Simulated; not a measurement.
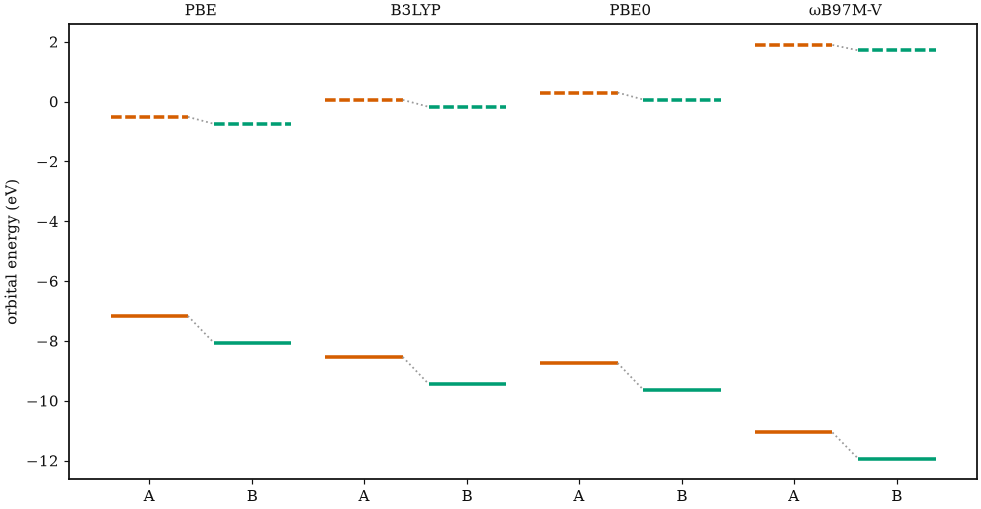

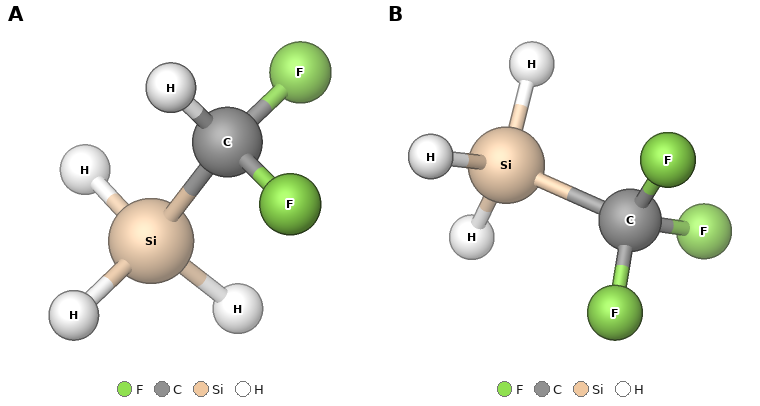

One change: A, CH₄F₂Si (SMILES FC(F)[SiH3]), becomes B, CH₃F₃Si (SMILES FC(F)(F)[SiH3]). H on C is replaced by F. HOMO (solid) and LUMO (dashed) computed in def2-TZVPP at PBE0-D4/def2-TZVP geometries, both minima by their frequencies, gas phase. Empty levels above zero depend strongly on the basis.

What does the change do to HOMO and LUMO?

PBE: the HOMO falls by 0.89 eV, the LUMO falls by 0.23 eV, and the separation goes from 6.65 to 7.31 eV. B3LYP: the HOMO falls by 0.90 eV, the LUMO falls by 0.23 eV, and the separation goes from 8.59 to 9.26 eV. PBE0: the HOMO falls by 0.89 eV, the LUMO falls by 0.23 eV, and the separation goes from 9.04 to 9.70 eV. ωB97M-V: the HOMO falls by 0.88 eV, the LUMO falls by 0.18 eV, and the separation goes from 12.95 to 13.65 eV.

Do the functionals agree on the effect?

They agree on the direction for both levels; the HOMO shift lies between −0.90 and −0.88 eV and the LUMO shift between −0.23 and −0.18 eV, while the separations themselves differ by up to 6.3 eV between functionals.
